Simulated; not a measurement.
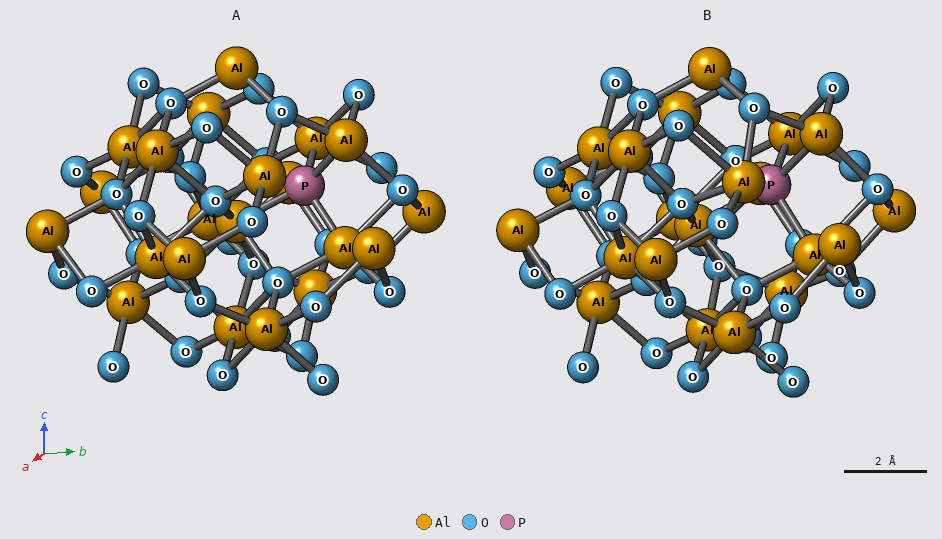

Two geometries of a defect cell of composition Al48O70P (cell charge −1), drawn at one scale. One is the start of a relaxation, the other its converged end. A ball-and-stick model of the atoms within 5.0 Å of the atom that moves most (axes of the cell of the calculation (origin shifted)), seen slightly off an axis.

Theory: DFT, PBEsol, PAW, plane waves. Settings: plane-wave cutoff 420 eV; k-point mesh 1 × 1 × 1; mesh shifted by (0.25, 0.25, 0.25); collinear spin; atoms relaxed in a fixed cell; force threshold 0.03 eV/Å; at most 80 steps.

### Which geometry has the lower energy?

Structure B is the relaxed one. Over 7 geometry steps the energy falls by 5.449 eV per cell of the calculation. Largest force component: 7.1 eV/Å at the start, 0.017 eV/Å at the end. The atom that moves furthest is an Al atom (0.30 Å roughly along [0 −3 −1]). By element the largest moves are Al 0.30 Å, O 0.19 Å, P 0.12 Å. The cell stays as it was. Some distances before and after: Al–O 1.960 → 2.243 Å, Al–P 1.882 → 2.130 Å, Al–O 1.998 → 2.240 Å, Al–P 1.896 → 2.104 Å. Among the angles between lasting bonds that change: O–Al–O 90.3° → 100.3°, Al–O–Al 91.7° → 100.1°, Al–O–Al 121.5° → 113.6°. The program noted that the starting moments weren't kept. The run took 11 s on 1 × NVIDIA GB200 with 8 threads of Arm Neoverse-V2, peak memory 2 GiB.

Limits of the set-up: the cell is charged, on a uniform background, and energies carry no finite-size correction.
